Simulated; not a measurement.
## Electronic structure of F₂H₂Si···H₂O in real space

```yaml
atoms:
  - { symbol: Si, position_ang: [0.2541, 0.1007, -0.1024] }
  - { symbol: H, position_ang: [0.1273, 0.0078, 1.3577] }
  - { symbol: F, position_ang: [1.8252, -0.0556, -0.4610] }
  - { symbol: H, position_ang: [-0.2297, 1.3377, -0.7379] }
  - { symbol: F, position_ang: [-0.4824, -1.1887, -0.7552] }
  - { symbol: O, position_ang: [-2.3833, 0.0544, 1.0394] }
  - { symbol: H, position_ang: [-2.6128, -0.7955, 0.6332] }
  - { symbol: H, position_ang: [-1.6992, -0.1964, 1.7034] }
```

Not at a stationary point (largest force 1.0 eV/Å).

Computed with RKS B3LYP-D4/def2-SVP.

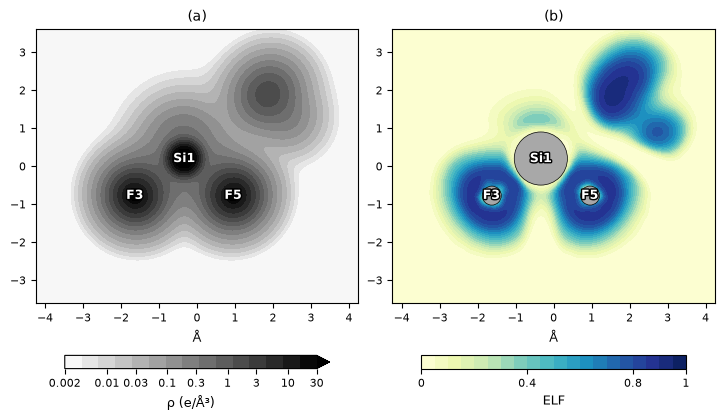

Figure 1. (a) total electron density; (b) ELF on the plane of atoms F3, Si1 and F5. Grey discs cover the atomic cores in the ELF map.

Question: Describe what can be read from this map.

Answer:
- Atoms in the plane: Si and F.
- Si–F (1.62 Å): ρ at the midpoint is about 1 e/Å³; the ELF peaks at about 0.85 in the valence shell of F, 0.6 Å from its nucleus, and is about 0.50 at the midpoint.
- The ELF also peaks beside F3, F5 and O6, away from the bonds: lone-pair regions.

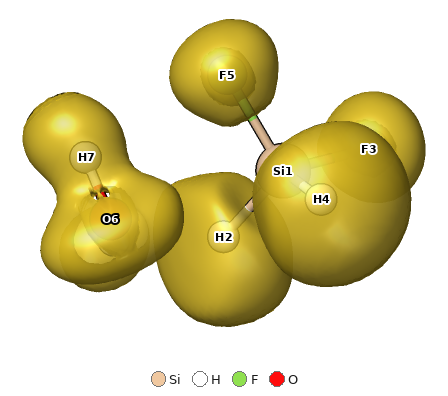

Figure 2. Isosurface of the electron localisation function at 0.75 (yellow), seen at a tilt. Only the valence region is drawn (cores and ρ < 0.01 e/Å³ removed).

Question: Where are the electrons localised?

Answer: The surface consists of two regions around hydrogen nuclei, two regions wrapped around F (its lone pairs, merged into a ring or cap) and one joined region spread over several atoms (H, O), in which their bonds and any lone pairs are merged. Profiles from the grid: Si1···O6 (2.87 Å): the ELF is about 0.05 at the midpoint.

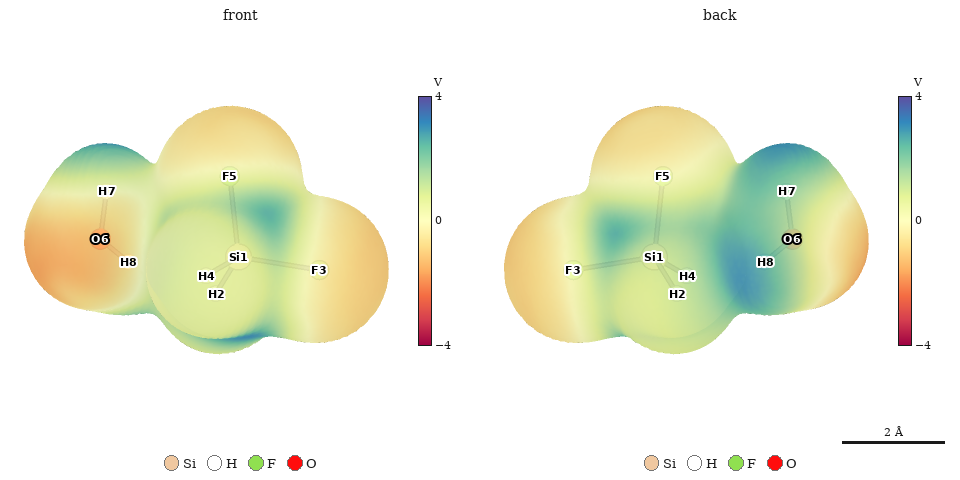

Figure 3. The electrostatic potential painted on the density surface at 0.004 e/bohr³, seen from the front and from behind; the colour scale runs from red (negative) to blue (positive).

Question: Describe the electrostatic potential map.

Answer: The most negative region (about −1.6 V, or −37 kcal/mol for a unit charge) lies over O6, the most positive (about +3.1 V, or +71 kcal/mol for a unit charge) over Si1, H7 and H8. O6 is a likely acceptor of a hydrogen bond.

Cost: the B3LYP-D4/def2-SVP relaxation behind this (8 atoms in its input) needed 29 s of wall time on one thread of Arm Neoverse V1, with a peak memory of 0.15 GiB. Launch command: `dft run input.yaml --threads 1 --pin off --max-ram 2048MiB --backend cpu --events-out ev --progress --plain --runs-dir out`. The host was shared, and the program was a development build.
